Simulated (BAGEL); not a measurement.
**C3H10OSi (trimethylsilanol), step by step**

Wanted: the energy (HF/def2-SVP), then a single-point energy (NEVPT2(2,2)/def2-SVP) of C3H10OSi (trimethylsilanol). 

Program for the calculation: BAGEL 1.2.2.

1 further run of the same task is left out (set aside as unsound or not needed).

## 1. The system as given

C3H10OSi has 15 atoms, charge 0, and is taken as a singlet. SMILES: `C[Si](C)(C)O`. The Si2–O5 distance was set to 3.153 Å, away from the relaxed value. At this shape a bond of the SMILES string is far longer than usual.

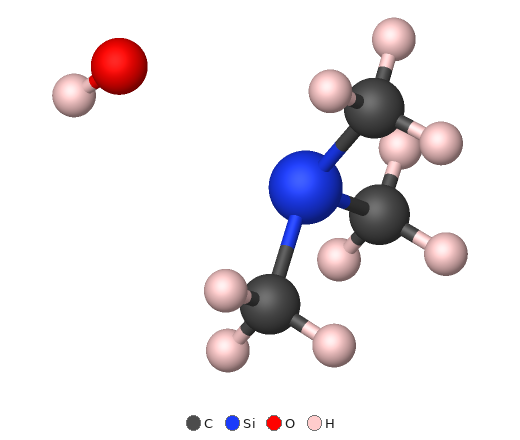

Viewed from a chosen angle; carbon dark grey, silicon blue, oxygen red, hydrogen pink.

## 2. The energy at HF/def2-SVP (density fitting with svp-jkfit) (run 1)

calc.json reads:

```json
{ "bagel": [

{
  "title": "molecule",
  "basis": "svp",
  "df_basis": "svp-jkfit",
  "geometry": [
    { "atom": "C", "xyz": [    -4.05067330,    -1.75981123,     1.85081288 ] },
    { "atom": "Si", "xyz": [    -0.55503902,    -1.74123523,     1.32879494 ] },
    { "atom": "C", "xyz": [     1.08898491,    -1.42126680,     4.44121166 ] },
    { "atom": "C", "xyz": [     0.48311982,    -4.65230163,    -0.35026452 ] },
    { "atom": "O", "xyz": [     0.97547663,     2.73649350,    -2.29306927 ] },
    { "atom": "H", "xyz": [    -4.68579135,    -0.03090080,     2.78949654 ] },
    { "atom": "H", "xyz": [    -4.61303690,    -3.35260469,     3.04224741 ] },
    { "atom": "H", "xyz": [    -5.06517277,    -1.91733880,     0.05855883 ] },
    { "atom": "H", "xyz": [     0.53092989,     0.31306715,     5.41808668 ] },
    { "atom": "H", "xyz": [     3.13909210,    -1.37765192,     4.19360085 ] },
    { "atom": "H", "xyz": [     0.63221921,    -3.00665253,     5.68646559 ] },
    { "atom": "H", "xyz": [     0.04056486,    -6.34343643,     0.75074662 ] },
    { "atom": "H", "xyz": [     2.52098158,    -4.62055423,    -0.68219491 ] },
    { "atom": "H", "xyz": [    -0.45630083,    -4.81765266,    -2.18171149 ] },
    { "atom": "H", "xyz": [     0.58985911,     4.41842534,    -1.74971632 ] }
  ]
},

{ "title": "hf" },

{ "title": "print", "file": "orbitals.molden", "orbitals": true }

]}
```

On the command line:

```console
$ BAGEL_NUM_THREADS=1 BAGEL calc.json > calc.out
```

Output:

```text
* using 1 threads per process

  ===============================================================
  ===============================================================

  *** Geometry ***

  { "atom" : "C", "xyz" : [     -4.050673,     -1.759811,      1.850813 ] },
  { "atom" : "Si", "xyz" : [     -0.555039,     -1.741235,      1.328795 ] },
  { "atom" : "C", "xyz" : [      1.088985,     -1.421267,      4.441212 ] },
  { "atom" : "C", "xyz" : [      0.483120,     -4.652302,     -0.350265 ] },
  { "atom" : "O", "xyz" : [      0.975477,      2.736493,     -2.293069 ] },
  { "atom" : "H", "xyz" : [     -4.685791,     -0.030901,      2.789497 ] },
  { "atom" : "H", "xyz" : [     -4.613037,     -3.352605,      3.042247 ] },
  { "atom" : "H", "xyz" : [     -5.065173,     -1.917339,      0.058559 ] },
  { "atom" : "H", "xyz" : [      0.530930,      0.313067,      5.418087 ] },
  { "atom" : "H", "xyz" : [      3.139092,     -1.377652,      4.193601 ] },
  { "atom" : "H", "xyz" : [      0.632219,     -3.006653,      5.686466 ] },
  { "atom" : "H", "xyz" : [      0.040565,     -6.343436,      0.750747 ] },
  { "atom" : "H", "xyz" : [      2.520982,     -4.620554,     -0.682195 ] },
  { "atom" : "H", "xyz" : [     -0.456301,     -4.817653,     -2.181711 ] },
  { "atom" : "H", "xyz" : [      0.589859,      4.418425,     -1.749716 ] },

  Number of auxiliary basis functions:      610

  Since a DF basis is specified, we compute 2- and 3-index integrals:
    o Being stored without compression. Storage requirement is 0.075 GB

  Number of basis functions:      124
  Number of electrons      :       50

    * METHOD: MOLECULE                             0.46

  *** RHF ***

  === Nuclear Repulsion ===
   220.9768684637

      * DIIS with orbital gradients will be used.

  === RHF iteration (svp) ===
      0       -482.41731016          0.01747119           0.19
      1       -482.27628352          0.02022439           0.23
      2       -482.81846173          0.00460207           0.20
      3       -482.84400253          0.00093418           0.20
      4       -482.84583273          0.00020853           0.21
      5       -482.84598514          0.00009724           0.21
      6       -482.84600897          0.00003965           0.23
      7       -482.84601451          0.00001573           0.21
      8       -482.84601528          0.00000289           0.20
      9       -482.84601531          0.00000128           0.19
     10       -482.84601532          0.00000037           0.20
     11       -482.84601532          0.00000010           0.20
     12       -482.84601532          0.00000004           0.19
     13       -482.84601532          0.00000001           0.23
     14       -482.84601532          0.00000001           0.19
    * SCF iteration converged.

    * Permanent dipole moment:
           (    0.917823,     1.943874,    -2.074561) a.u.

    * METHOD: HF                                   3.47

    * METHOD: PRINT                                0.02

  ===============================================================
```

Run time: 4.2 s. Hardware: 1 thread of Arm Neoverse V2, shared host; peak memory 0.22 GiB.

## 3. A single-point energy at NEVPT2(2,2)/def2-SVP (density fitting with svp-jkfit) (run 2)

input.json reads:

```json
{ "bagel": [

{
  "title": "molecule",
  "basis": "svp",
  "df_basis": "svp-jkfit",
  "angstrom": false,
  "geometry": [
    { "atom": "C", "xyz": [ -4.05067330, -1.75981123,  1.85081288 ] },
    { "atom": "Si", "xyz": [ -0.55503902, -1.74123523,  1.32879494 ] },
    { "atom": "C", "xyz": [  1.08898491, -1.42126680,  4.44121166 ] },
    { "atom": "C", "xyz": [  0.48311982, -4.65230163, -0.35026452 ] },
    { "atom": "O", "xyz": [  0.97547663,  2.73649350, -2.29306927 ] },
    { "atom": "H", "xyz": [ -4.68579135, -0.03090080,  2.78949654 ] },
    { "atom": "H", "xyz": [ -4.61303690, -3.35260469,  3.04224741 ] },
    { "atom": "H", "xyz": [ -5.06517277, -1.91733880,  0.05855883 ] },
    { "atom": "H", "xyz": [  0.53092989,  0.31306715,  5.41808668 ] },
    { "atom": "H", "xyz": [  3.13909210, -1.37765192,  4.19360085 ] },
    { "atom": "H", "xyz": [  0.63221921, -3.00665253,  5.68646559 ] },
    { "atom": "H", "xyz": [  0.04056486, -6.34343643,  0.75074662 ] },
    { "atom": "H", "xyz": [  2.52098158, -4.62055423, -0.68219491 ] },
    { "atom": "H", "xyz": [ -0.45630083, -4.81765266, -2.18171149 ] },
    { "atom": "H", "xyz": [  0.58985911,  4.41842534, -1.74971632 ] }
  ]
},
{
  "title": "hf"
},
{
  "title": "casscf",
  "nstate": 1,
  "nact": 2,
  "nclosed": 24,
  "active": [25, 26],
  "maxiter": 200,
  "natocc": true
},
{
  "title": "nevpt2",
  "nstate": 1,
  "nact": 2,
  "nclosed": 24,
  "active": [25, 26],
  "maxiter": 200,
  "natocc": true,
  "ncore": 9
},
{
  "title": "print",
  "file": "orbitals.molden",
  "orbitals": true
}

]}
```

On the command line:

```console
$ BAGEL_NUM_THREADS=1 BAGEL input.json > input.out
```

Output:

```text
* using 1 threads per process

  ===============================================================
  ===============================================================

  *** Geometry ***

  { "atom" : "C", "xyz" : [     -4.050673,     -1.759811,      1.850813 ] },
  { "atom" : "Si", "xyz" : [     -0.555039,     -1.741235,      1.328795 ] },
  { "atom" : "C", "xyz" : [      1.088985,     -1.421267,      4.441212 ] },
  { "atom" : "C", "xyz" : [      0.483120,     -4.652302,     -0.350265 ] },
  { "atom" : "O", "xyz" : [      0.975477,      2.736493,     -2.293069 ] },
  { "atom" : "H", "xyz" : [     -4.685791,     -0.030901,      2.789497 ] },
  { "atom" : "H", "xyz" : [     -4.613037,     -3.352605,      3.042247 ] },
  { "atom" : "H", "xyz" : [     -5.065173,     -1.917339,      0.058559 ] },
  { "atom" : "H", "xyz" : [      0.530930,      0.313067,      5.418087 ] },
  { "atom" : "H", "xyz" : [      3.139092,     -1.377652,      4.193601 ] },
  { "atom" : "H", "xyz" : [      0.632219,     -3.006653,      5.686466 ] },
  { "atom" : "H", "xyz" : [      0.040565,     -6.343436,      0.750747 ] },
  { "atom" : "H", "xyz" : [      2.520982,     -4.620554,     -0.682195 ] },
  { "atom" : "H", "xyz" : [     -0.456301,     -4.817653,     -2.181711 ] },
  { "atom" : "H", "xyz" : [      0.589859,      4.418425,     -1.749716 ] },

  Number of auxiliary basis functions:      610

  Since a DF basis is specified, we compute 2- and 3-index integrals:
    o Being stored without compression. Storage requirement is 0.075 GB

  Number of basis functions:      124
  Number of electrons      :       50

    * METHOD: MOLECULE                             0.45

  *** RHF ***

  === Nuclear Repulsion ===
   220.9768684637

      * DIIS with orbital gradients will be used.

  === RHF iteration (svp) ===
      0       -482.41731016          0.01747119           0.18
      1       -482.27628352          0.02022439           0.20
      2       -482.81846173          0.00460207           0.18
      3       -482.84400253          0.00093418           0.18
      4       -482.84583273          0.00020853           0.18
      5       -482.84598514          0.00009724           0.18
      6       -482.84600897          0.00003965           0.18
      7       -482.84601451          0.00001573           0.18
      8       -482.84601528          0.00000289           0.18
      9       -482.84601531          0.00000128           0.18
     10       -482.84601532          0.00000037           0.18
     11       -482.84601532          0.00000010           0.18
     12       -482.84601532          0.00000004           0.18
     13       -482.84601532          0.00000001           0.18
     14       -482.84601532          0.00000001           0.20
    * SCF iteration converged.

    * Permanent dipole moment:
           (    0.917823,     1.943874,    -2.074561) a.u.

    * METHOD: HF                                   3.07

  ---------------------------
      CASSCF calculation
  ---------------------------

    ==== Active orbitals : =====
         Orbital 25
         Orbital 26
    ============================

    * nstate   :      1
    * nclosed  :     24
    * nact     :      2
    * nvirt    :     98
  === CASSCF iteration (svp) ===

    * Using the second-order algorithm

      0  0      -482.87715364     8.65e-03      0.05

      1  0      -482.91454460     2.21e-03      1.05

      2  0      -482.91863819     1.40e-03      1.07

      3  0      -482.91971916     6.89e-04      1.11

      4  0      -482.91996429     3.09e-04      1.08

      5  0      -482.92001353     1.35e-04      1.08

      6  0      -482.92002290     5.80e-05      1.10

      7  0      -482.92002464     2.49e-05      1.07

      8  0      -482.92002496     1.06e-05      1.10

      9  0      -482.92002501     4.55e-06      1.09

     10  0      -482.92002503     1.94e-06      1.12

     11  0      -482.92002503     8.29e-07      1.12

     12  0      -482.92002503     3.54e-07      1.06

     13  0      -482.92002503     1.51e-07      1.06

     14  0      -482.92002503     6.46e-08      1.00

     15  0      -482.92002503     2.76e-08      0.95

     16  0      -482.92002503     1.18e-08      0.87

     17  0      -482.92002503     5.04e-09      0.81

    * Second-order optimization converged. *

     guess   0:   closed 1.                   open ..

  === FCI iteration ===

      0  0      -482.81351873     1.03e-01      0.00
      1  0      -482.89568145     4.12e-02      0.00
      2  0 *    -482.92002503     8.46e-16      0.00

     * ci vector, state   0, <S^2> = 0.0000
       2.     0.8784246980
       .2    -0.4778807905

    * METHOD: CASSCF                              18.20

    * freezing 9 orbitals

  === DF-NEVPT2 calculation ===

    * 3-index integral transformation done
    * assembly done

      NEVPT2 correlation energy:   -0.6827536472      0.58

          (+0)     -0.5936101278
          (+0)'    -0.0187492881
          (+1)     -0.0168616816
          (+1)'    -0.0000000000
          (+2)     -0.0002884515
          (-1)     -0.0522539878
          (-1)'     0.0000000000
          (-2)     -0.0009901104

      NEVPT2 total energy:       -483.6027786750

    * METHOD: NEVPT2                               0.94

    * METHOD: PRINT                                0.02

  ===============================================================
```

It took 23 s on 1 thread of Arm Neoverse V2, shared host; peak memory 0.23 GiB.

## 4. Summary of results

| quantity | value |
| --- | --- |
| run 1, HF/def2-SVP: total energy | -482.84602 Eh |
| run 1, HF/def2-SVP: dipole moment | 7.59 D |
| run 1, HF/def2-SVP: HOMO energy | -8.03 eV |
| run 1, HF/def2-SVP: LUMO energy | 0.55 eV |
| run 1, HF/def2-SVP: HOMO–LUMO gap | 8.58 eV |
| run 2, NEVPT2(2,2)/def2-SVP: total energy | -483.60278 Eh |

One bond (run 1, HF/def2-SVP) is far stretched, which a spin-restricted single reference describes badly; a broken-symmetry solution may lie lower.
